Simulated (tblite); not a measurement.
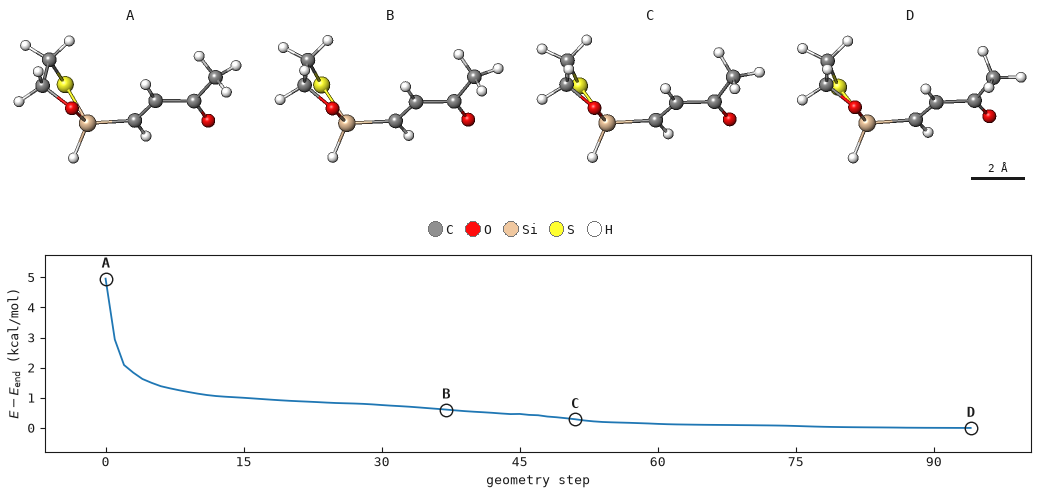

Frames of a relaxation of C6H10O2SSi, marked on the history of the run. The picture is a ball-and-stick view, seen from a free direction.

Level of theory: tblite, GFN2-xTB geometry optimisation, gas phase. 

Q: Describe the path.

A: Over 94 geometry steps the energy falls by 4.96 kcal/mol. An H atom moves most after the best rigid fit: 0.74 Å. By element the largest moves are H 0.74 Å, S 0.28 Å, O 0.21 Å, C 0.17 Å, Si 0.08 Å. Some distances before and after: C–Si 1.817 → 1.872 Å, O–Si 1.674 → 1.631 Å, C–O 1.430 → 1.401 Å, C–O 1.233 → 1.209 Å. Among the angles between lasting bonds that change: C–Si–S 109.2° → 114.8°, Si–O–C 113.1° → 117.4°, C–Si–O 112.6° → 108.6°. Among other motions, torsion angles change about C–C by about 40°. Cost: 1.7 s on 1 thread of Arm Neoverse N1, with other jobs on the host. From step 0 to 37: an H atom moves most (0.25 Å), energy −4.35 kcal/mol. From step 37 to 51: an H atom moves most (0.31 Å), energy −0.32 kcal/mol. From step 51 to 94: an H atom moves most (0.26 Å), energy −0.29 kcal/mol.

```
step  E − E(0), kcal/mol
   0                0.00
   1               -2.02
   2               -2.87
   3               -3.12
   4               -3.33
   5               -3.46
   6               -3.57
   7               -3.64
   8               -3.71
   9               -3.76
  10               -3.82
  14               -3.94
  19               -4.04
  23               -4.10
  28               -4.16
  32               -4.23
  37               -4.35
  41               -4.43
  45               -4.49
  50               -4.63
  54               -4.76
  59               -4.81
  63               -4.84
  67               -4.86
  72               -4.87
  76               -4.90
  81               -4.93
  85               -4.94
  90               -4.95
  94               -4.96
```
